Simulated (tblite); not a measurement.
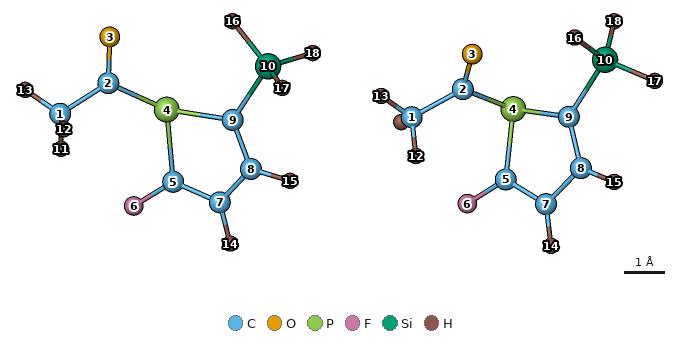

Two geometries of C$_{6}$H$_{8}$FOPSi, drawn at one scale. One is the start of a relaxation, the other its converged end. The picture is a ball-and-stick view, seen at a tilt.

Computed with GFN2-xTB geometry optimisation, gas phase in tblite 0.8.0. 

Q: Which one is relaxed?

A: The right one is the relaxed one. H18 moves most after the best rigid fit: 1.32 Å. By element the largest moves are H 1.32 Å, O 0.94 Å, C 0.48 Å, P 0.39 Å, F 0.24 Å, Si 0.23 Å. Among the contacts that change: P4–C5 1.932 → 1.812 Å, C7–C8 1.343 → 1.435 Å, P4–C9 1.860 → 1.811 Å, C8–H15 1.120 → 1.078 Å. Among the angles between lasting bonds that change: C2–P4–C9 128.0° → 99.4°, C2–P4–C5 123.2° → 101.9°, C1–C2–P4 125.2° → 114.9°. Among other motions, torsion angles change about C9–Si10 by about 65°, C2–P4 by about 30°. Over 174 geometry steps the energy falls by 30.4 kcal/mol. Cost: 1.9 s on 1 thread of Arm Neoverse V1, on a shared host.
